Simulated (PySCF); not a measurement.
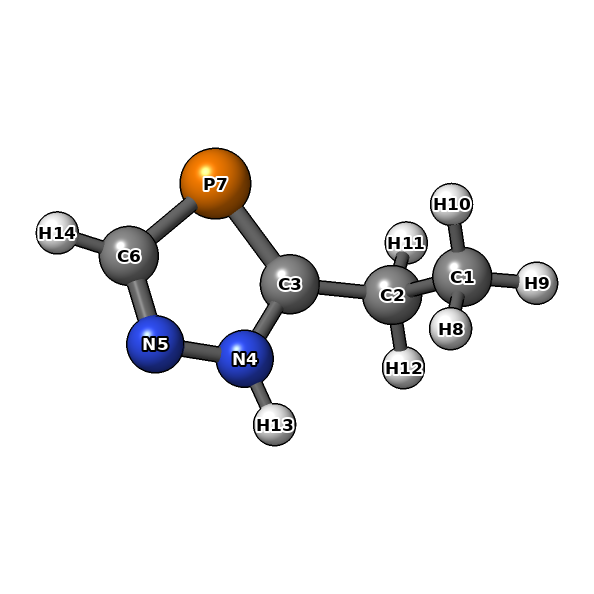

The thickness of each stick grows with its Mayer bond order. The computed structure is the end point of a GFN2-xTB optimisation. No frequency run is at hand to confirm it as a minimum. Method: PBE0/pcSseg-1 (PySCF 2.14.0).

Question. Which bond has the highest Mayer bond order?

Answer. N5–C6, 1.58, at a length of 1.305 Å.

List the Mayer bond orders of C1–C2, C1–H8, C1–H9, C1–H10, C2–C3, C2–H11, C2–H12, C3–N4, C3–P7, N4–N5, N4–H13, N5–C6, C6–P7, C6–H14.

```tsv
bond	Mayer order	length (Å)
C1–C2	1.03	1.531
C1–H8	0.97	1.088
C1–H9	0.97	1.087
C1–H10	0.96	1.088
C2–C3	1.02	1.491
C2–H11	0.94	1.091
C2–H12	0.94	1.094
C3–N4	1.18	1.348
C3–P7	1.38	1.733
N4–N5	1.19	1.321
N4–H13	0.93	1.012
N5–C6	1.58	1.305
C6–P7	1.22	1.761
C6–H14	0.96	1.075
```

The geometry is semi-empirical. Around P such bond lengths and angles can be off by a tenth of an ångström or more and by several degrees, and values that hang on the shape move with them.

Run time: the PBE0/pcSseg-1 NMR shielding run behind this (14 atoms in its input) needed 67 s of wall time on one thread (processor not recorded).
